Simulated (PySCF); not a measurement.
# C₂H₇NOSi: core binding energies at several levels of theory, part 2 of 4

PySCF 2.14.0. Atoms count from 0.

**5. Core-electron binding energies: PBE0, X2C**

The job: settings as JSON, then the geometry in Å.

```
{"job": {"kind": "xps", "xc": "PBE0"}, "charge": 0, "multiplicity": 1}
C      2.248300    -0.029486    -0.033775
C      0.819711    -0.147879     0.382406
N     -0.149286    -0.124069    -0.431893
Si    -1.833978    -0.229684     0.015138
O     -2.629098     1.139791    -0.484703
H      2.722900     0.826061     0.474888
H      2.809071    -0.927068     0.276042
H      2.321574     0.095363    -1.122006
H      0.669179    -0.262472     1.482277
H     -2.373501    -1.453231    -0.649095
H     -2.041770    -0.295120     1.493859
H     -2.520312     1.373289    -1.411429
```

Method: delta-SCF UKS PBE0, pcX-2 on the ionised atom, pcseg-1 elsewhere, spin-free X2C.

The log of the run:

```text
ground state, core basis on atom 0 (C), 140 functions
  cycle   1  E = -500.08281543  |g| = 7.24e-01
  cycle   2  E = -499.91768897  |g| = 1.16e+00
  cycle   3  E = -500.18684662  |g| = 1.01e-01
  cycle   4  E = -500.18865884  |g| = 5.58e-02
  cycle   5  E = -500.18930946  |g| = 1.82e-02
  cycle   6  E = -500.18937816  |g| = 3.66e-03
  cycle   7  E = -500.18938099  |g| = 5.17e-04
  cycle   8  E = -500.18938143  |g| = 2.33e-04
  E(ground) = -500.18963715 Eh
hole in C 1s of atom 0
  cycle   1  E = -488.96192078  |g| = 1.51e+00
  cycle   2  E = -488.57442175  |g| = 1.61e+00
  cycle   3  E = -489.44000866  |g| = 4.01e-01
  cycle   4  E = -489.45856037  |g| = 3.40e-01
  cycle   5  E = -489.51031187  |g| = 2.34e-02
  cycle   6  E = -489.51052469  |g| = 1.10e-02
  cycle   7  E = -489.51057069  |g| = 3.37e-03
  cycle   8  E = -489.51057702  |g| = 1.28e-03
  cycle   9  E = -489.51057904  |g| = 6.04e-04
  cycle  10  E = -489.51058008  |g| = 2.21e-04
  E(ion) = -489.51084526 Eh   <S^2> = 0.7626   hole on atom = 1.000   binding energy = 290.585 eV
ground state, core basis on atom 1 (C), 140 functions
  cycle   1  E = -500.19325911  |g| = 5.97e-02
  cycle   2  E = -500.19320485  |g| = 2.40e-02
  cycle   3  E = -500.19317250  |g| = 2.70e-02
  cycle   4  E = -500.19332789  |g| = 5.44e-03
  cycle   5  E = -500.19333363  |g| = 3.56e-04
  E(ground) = -500.19344841 Eh
hole in C 1s of atom 1
  cycle   1  E = -488.90566003  |g| = 1.51e+00
  cycle   2  E = -486.92439502  |g| = 2.22e+00
  cycle   3  E = -489.16062149  |g| = 8.10e-01
  cycle   4  E = -489.40657695  |g| = 3.66e-01
  cycle   5  E = -489.44993930  |g| = 2.00e-01
  cycle   6  E = -489.46571370  |g| = 5.68e-02
  cycle   7  E = -489.46716582  |g| = 1.86e-02
  cycle   8  E = -489.46738556  |g| = 5.74e-03
  cycle   9  E = -489.46746303  |g| = 3.71e-03
  cycle  10  E = -489.46752000  |g| = 2.42e-03
  cycle  11  E = -489.46754448  |g| = 1.02e-03
  cycle  12  E = -489.46754653  |g| = 2.11e-04
  E(ion) = -489.46766522 Eh   <S^2> = 0.8037   hole on atom = 1.000   binding energy = 291.863 eV
ground state, core basis on atom 2 (N), 140 functions
  cycle   1  E = -500.20432730  |g| = 7.64e-02
  cycle   2  E = -500.20383141  |g| = 5.63e-02
  cycle   3  E = -500.20405090  |g| = 4.70e-02
  cycle   4  E = -500.20452340  |g| = 2.52e-03
  cycle   5  E = -500.20452560  |g| = 4.42e-04
  E(ground) = -500.20453310 Eh
hole in N 1s of atom 2
  cycle   1  E = -484.65846953  |g| = 1.87e+00
  cycle   2  E = -484.03395619  |g| = 2.06e+00
  cycle   3  E = -485.31405112  |g| = 3.93e-01
  cycle   4  E = -485.35961547  |g| = 1.90e-01
  cycle   5  E = -485.37363010  |g| = 5.42e-02
  cycle   6  E = -485.37469167  |g| = 1.44e-02
  cycle   7  E = -485.37479444  |g| = 3.45e-03
  cycle   8  E = -485.37480955  |g| = 1.53e-03
  cycle   9  E = -485.37481355  |g| = 9.41e-04
  cycle  10  E = -485.37481428  |g| = 3.55e-04
  E(ion) = -485.37486272 Eh   <S^2> = 0.7689   hole on atom = 1.000   binding energy = 403.536 eV
ground state, core basis on atom 3 (Si), 151 functions
  cycle   1  E = -500.26728706  |g| = 2.12e-01
  cycle   2  E = -500.26726632  |g| = 5.12e-02
  cycle   3  E = -500.26698426  |g| = 5.86e-02
  cycle   4  E = -500.26766400  |g| = 1.51e-02
  cycle   5  E = -500.26771250  |g| = 2.02e-03
  cycle   6  E = -500.26771370  |g| = 1.71e-04
  E(ground) = -500.26778384 Eh
hole in Si 1s of atom 3
  cycle   1  E = -431.39397972  |g| = 4.38e+00
  cycle   2  E = -431.77927949  |g| = 1.92e+00
  cycle   3  E = -432.24868981  |g| = 6.63e-01
  cycle   4  E = -432.42772990  |g| = 2.76e-01
  cycle   5  E = -432.45797917  |g| = 8.43e-02
  cycle   6  E = -432.46066676  |g| = 2.57e-02
  cycle   7  E = -432.46095770  |g| = 7.07e-03
  cycle   8  E = -432.46097910  |g| = 3.06e-03
  cycle   9  E = -432.46098333  |g| = 3.74e-04
  E(ion) = -432.46101955 Eh   <S^2> = 0.7518   hole on atom = 1.000   binding energy = 1845.116 eV
hole in Si 2p of atom 3
  cycle   1  E = -496.00917819  |g| = 1.23e+00
  cycle   2  E = -496.02474010  |g| = 9.63e-01
  cycle   3  E = -496.29836975  |g| = 2.60e-01
  cycle   4  E = -496.32796468  |g| = 8.22e-02
  cycle   5  E = -496.33023910  |g| = 3.25e-02
  cycle   6  E = -496.33064208  |g| = 1.11e-02
  cycle   7  E = -496.33070150  |g| = 2.02e-03
  cycle   8  E = -496.33070279  |g| = 1.07e-03
  cycle   9  E = -496.33070396  |g| = 2.48e-04
  E(ion) = -496.33074483 Eh   <S^2> = 0.7527   hole on atom = 1.002   binding energy = 107.132 eV
  2p3/2 = 106.950 eV   2p1/2 = 107.567 eV
ground state, core basis on atom 4 (O), 140 functions
  cycle   1  E = -500.22142882  |g| = 9.10e-02
  cycle   2  E = -500.22137460  |g| = 3.22e-02
  cycle   3  E = -500.22131453  |g| = 3.79e-02
  cycle   4  E = -500.22155797  |g| = 2.95e-03
  cycle   5  E = -500.22155976  |g| = 1.26e-03
  cycle   6  E = -500.22156045  |g| = 1.27e-04
  E(ground) = -500.22161743 Eh
hole in O 1s of atom 4
  cycle   1  E = -479.65098509  |g| = 2.23e+00
  cycle   2  E = -479.40546720  |g| = 2.03e+00
  cycle   3  E = -480.41955259  |g| = 3.35e-01
  cycle   4  E = -480.43674966  |g| = 2.19e-01
  cycle   5  E = -480.45887082  |g| = 5.16e-02
  cycle   6  E = -480.45982058  |g| = 2.07e-02
  cycle   7  E = -480.46003744  |g| = 2.61e-03
  cycle   8  E = -480.46004191  |g| = 9.18e-04
  cycle   9  E = -480.46004359  |g| = 3.78e-04
  E(ion) = -480.46009594 Eh   <S^2> = 0.7577   hole on atom = 1.000   binding energy = 537.738 eV
```

It took 68 s on 1 thread of Arm Neoverse N1, shared host; peak memory 0.55 GiB.

Binding energies by hole, beside the orbital energy of the ground state; the difference holds orbital relaxation and, for a density functional, its self-interaction error:

```tsv
hole	stands for	environment	ΔSCF (eV; 2p as the shell's mean)	−ε (eV)	⟨S²⟩
C1s on C0	C0	methyl carbon	290.58	278.5	0.763
C1s on C1	C1	C=N carbon	291.86	280.2	0.804
N1s on N2	N2	imine nitrogen	403.54	391.2	0.769
Si1s on Si3	Si3	silicon bonded to N, O, 2 H	1845.12	1807.1	0.752
Si2p on Si3	Si3	silicon bonded to N, O, 2 H	107.16	99.9	0.753
O1s on O4	O4	oxygen bonded to Si, H	537.74	522.9	0.758
```

With the spin-orbit splitting: Si3 2p3/2 106.95, 2p1/2 107.57 eV. The table gives each 2p level as the mean over the whole 2p shell (two parts 2p3/2, one part 2p1/2), which differs a little from the single hole in the log.

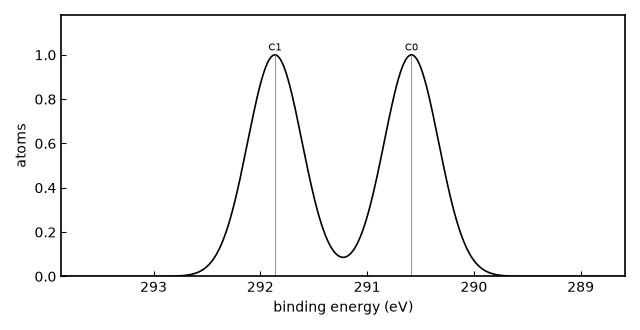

The C1s photoelectron lines, weighted by the number of atoms. Lines are broadened to a width of 0.60 eV (Gaussian).

**6. Core-electron binding energies: PBE, X2C**

The job, as its differences from that of step 5:

```diff
@@ -1,2 +1,2 @@
-{"job": {"kind": "xps", "xc": "PBE0"}, "charge": 0, "multiplicity": 1}
+{"job": {"kind": "xps", "xc": "PBE"}, "charge": 0, "multiplicity": 1}
 C      2.248300    -0.029486    -0.033775
```

Method: delta-SCF UKS PBE, pcX-2 on the ionised atom, pcseg-1 elsewhere, spin-free X2C.

The log of the run:

```text
ground state, core basis on atom 0 (C), 140 functions
  cycle   1  E = -499.99845578  |g| = 8.65e-01
  cycle   2  E = -499.35369797  |g| = 1.92e+00
  cycle   3  E = -500.13864004  |g| = 2.35e-01
  cycle   4  E = -500.14981107  |g| = 1.22e-01
  cycle   5  E = -500.15247725  |g| = 6.95e-02
  cycle   6  E = -500.15351295  |g| = 1.27e-02
  cycle   7  E = -500.15355362  |g| = 2.70e-03
  cycle   8  E = -500.15355563  |g| = 9.42e-04
  cycle   9  E = -500.15355583  |g| = 1.60e-04
  E(ground) = -500.15385997 Eh
hole in C 1s of atom 0
  cycle   1  E = -488.93834915  |g| = 1.52e+00
  cycle   2  E = -485.54066907  |g| = 2.79e+00
  cycle   3  E = -489.10122376  |g| = 8.79e-01
  cycle   4  E = -489.30358938  |g| = 6.56e-01
  cycle   5  E = -489.46900397  |g| = 2.22e-01
  cycle   6  E = -489.48292982  |g| = 1.21e-01
  cycle   7  E = -489.48949018  |g| = 1.76e-02
  cycle   8  E = -489.48963620  |g| = 4.28e-03
  cycle   9  E = -489.48964582  |g| = 1.50e-03
  cycle  10  E = -489.48964763  |g| = 5.02e-04
  cycle  11  E = -489.48964833  |g| = 1.32e-04
  E(ion) = -489.48996693 Eh   <S^2> = 0.7603   hole on atom = 1.000   binding energy = 290.179 eV
ground state, core basis on atom 1 (C), 140 functions
  cycle   1  E = -500.15711745  |g| = 7.41e-02
  cycle   2  E = -500.15673771  |g| = 4.53e-02
  cycle   3  E = -500.15613347  |g| = 6.83e-02
  cycle   4  E = -500.15717578  |g| = 1.31e-02
  cycle   5  E = -500.15721772  |g| = 1.28e-03
  cycle   6  E = -500.15721765  |g| = 5.19e-04
  cycle   7  E = -500.15721749  |g| = 7.93e-05
  E(ground) = -500.15733570 Eh
hole in C 1s of atom 1
  cycle   1  E = -488.88739157  |g| = 1.52e+00
  cycle   2  E = -485.97770197  |g| = 2.65e+00
  cycle   3  E = -488.96898803  |g| = 1.03e+00
  cycle   4  E = -489.30110809  |g| = 5.92e-01
  cycle   5  E = -489.38269838  |g| = 3.81e-01
  cycle   6  E = -489.44376627  |g| = 1.20e-01
  cycle   7  E = -489.45087774  |g| = 2.80e-02
  cycle   8  E = -489.45124546  |g| = 9.11e-03
  cycle   9  E = -489.45128945  |g| = 3.15e-03
  cycle  10  E = -489.45129613  |g| = 9.88e-04
  cycle  11  E = -489.45129804  |g| = 5.24e-04
  cycle  12  E = -489.45129778  |g| = 1.25e-04
  E(ion) = -489.45143364 Eh   <S^2> = 0.7783   hole on atom = 1.000   binding energy = 291.322 eV
ground state, core basis on atom 2 (N), 140 functions
  cycle   1  E = -500.16803516  |g| = 9.50e-02
  cycle   2  E = -500.16598958  |g| = 1.02e-01
  cycle   3  E = -500.16651727  |g| = 8.96e-02
  cycle   4  E = -500.16831698  |g| = 4.37e-03
  cycle   5  E = -500.16831940  |g| = 1.05e-03
  cycle   6  E = -500.16832018  |g| = 2.33e-04
  E(ground) = -500.16830142 Eh
hole in N 1s of atom 2
  cycle   1  E = -484.63423705  |g| = 1.89e+00
  cycle   2  E = -481.66905003  |g| = 2.83e+00
  cycle   3  E = -484.73166155  |g| = 1.16e+00
  cycle   4  E = -485.29130976  |g| = 4.05e-01
  cycle   5  E = -485.34105357  |g| = 1.57e-01
  cycle   6  E = -485.35008003  |g| = 4.20e-02
  cycle   7  E = -485.35081585  |g| = 1.59e-02
  cycle   8  E = -485.35093498  |g| = 3.04e-03
  cycle   9  E = -485.35093912  |g| = 1.03e-03
  cycle  10  E = -485.35094006  |g| = 4.60e-04
  E(ion) = -485.35098071 Eh   <S^2> = 0.7643   hole on atom = 1.000   binding energy = 403.200 eV
ground state, core basis on atom 3 (Si), 151 functions
  cycle   1  E = -500.23152002  |g| = 2.71e-01
  cycle   2  E = -500.23118970  |g| = 7.35e-02
  cycle   3  E = -500.22965384  |g| = 1.06e-01
  cycle   4  E = -500.23169356  |g| = 4.01e-02
  cycle   5  E = -500.23205510  |g| = 6.41e-03
  cycle   6  E = -500.23206614  |g| = 8.80e-04
  cycle   7  E = -500.23206542  |g| = 2.10e-04
  E(ground) = -500.23212937 Eh
hole in Si 1s of atom 3
  cycle   1  E = -431.39321800  |g| = 4.42e+00
  cycle   2  E = -431.01036204  |g| = 2.49e+00
  cycle   3  E = -431.74542913  |g| = 1.13e+00
  cycle   4  E = -432.34148467  |g| = 5.26e-01
  cycle   5  E = -432.42492102  |g| = 3.22e-01
  cycle   6  E = -432.46443243  |g| = 1.10e-01
  cycle   7  E = -432.47013159  |g| = 3.01e-02
  cycle   8  E = -432.47045666  |g| = 1.65e-02
  cycle   9  E = -432.47058107  |g| = 2.57e-03
  cycle  10  E = -432.47058326  |g| = 8.61e-04
  cycle  11  E = -432.47058427  |g| = 1.84e-04
  E(ion) = -432.47060725 Eh   <S^2> = 0.7514   hole on atom = 1.000   binding energy = 1843.885 eV
hole in Si 2p of atom 3
  cycle   1  E = -495.98421990  |g| = 1.24e+00
  cycle   2  E = -495.60002049  |g| = 1.37e+00
  cycle   3  E = -496.20558759  |g| = 4.41e-01
  cycle   4  E = -496.29857875  |g| = 1.61e-01
  cycle   5  E = -496.30693799  |g| = 7.93e-02
  cycle   6  E = -496.30918099  |g| = 3.58e-02
  cycle   7  E = -496.30979232  |g| = 7.63e-03
  cycle   8  E = -496.30981532  |g| = 2.58e-03
  cycle   9  E = -496.30981878  |g| = 8.76e-04
  cycle  10  E = -496.30981912  |g| = 1.93e-04
  E(ion) = -496.30984514 Eh   <S^2> = 0.7517   hole on atom = 1.002   binding energy = 106.731 eV
  2p3/2 = 106.550 eV   2p1/2 = 107.176 eV
ground state, core basis on atom 4 (O), 140 functions
  cycle   1  E = -500.18521002  |g| = 1.14e-01
  cycle   2  E = -500.18486503  |g| = 5.39e-02
  cycle   3  E = -500.18438471  |g| = 7.63e-02
  cycle   4  E = -500.18541021  |g| = 8.68e-03
  cycle   5  E = -500.18542919  |g| = 4.26e-03
  cycle   6  E = -500.18543304  |g| = 5.57e-04
  cycle   7  E = -500.18543371  |g| = 1.83e-04
  E(ground) = -500.18546380 Eh
hole in O 1s of atom 4
  cycle   1  E = -479.62214549  |g| = 2.24e+00
  cycle   2  E = -477.22115647  |g| = 2.78e+00
  cycle   3  E = -479.97533836  |g| = 9.64e-01
  cycle   4  E = -480.22749365  |g| = 6.43e-01
  cycle   5  E = -480.37432268  |g| = 3.52e-01
  cycle   6  E = -480.42701578  |g| = 1.15e-01
  cycle   7  E = -480.43381312  |g| = 2.03e-02
  cycle   8  E = -480.43402057  |g| = 5.39e-03
  cycle   9  E = -480.43403680  |g| = 1.57e-03
  cycle  10  E = -480.43403636  |g| = 5.47e-04
  cycle  11  E = -480.43403685  |g| = 9.79e-05
  E(ion) = -480.43408391 Eh   <S^2> = 0.7563   hole on atom = 1.000   binding energy = 537.462 eV
```

Wall time 39 s (1 thread of Arm Neoverse N1, shared host); peak memory 0.55 GiB.

Binding energies by hole, beside the orbital energy of the ground state; the difference holds orbital relaxation and, for a density functional, its self-interaction error:

```tsv
hole	stands for	environment	ΔSCF (eV; 2p as the shell's mean)	−ε (eV)	⟨S²⟩
C1s on C0	C0	methyl carbon	290.18	269.3	0.760
C1s on C1	C1	C=N carbon	291.32	270.8	0.778
N1s on N2	N2	imine nitrogen	403.20	380.3	0.764
Si1s on Si3	Si3	silicon bonded to N, O, 2 H	1843.88	1783.9	0.751
Si2p on Si3	Si3	silicon bonded to N, O, 2 H	106.76	94.4	0.752
O1s on O4	O4	oxygen bonded to Si, H	537.46	510.5	0.756
```

With the spin-orbit splitting: Si3 2p3/2 106.55, 2p1/2 107.18 eV. The table gives each 2p level as the mean over the whole 2p shell (two parts 2p3/2, one part 2p1/2), which differs a little from the single hole in the log.

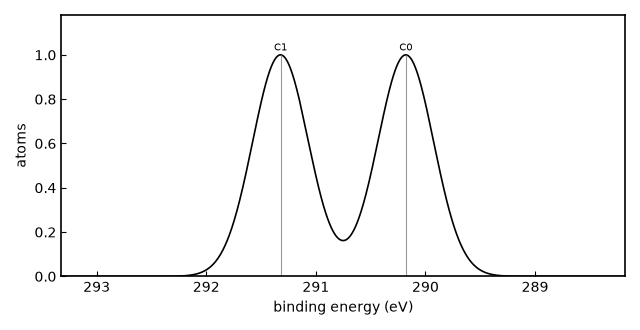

The C1s photoelectron lines, weighted by the number of atoms. Lines are broadened to a width of 0.60 eV (Gaussian).

(Continued in part 3 of 4.)
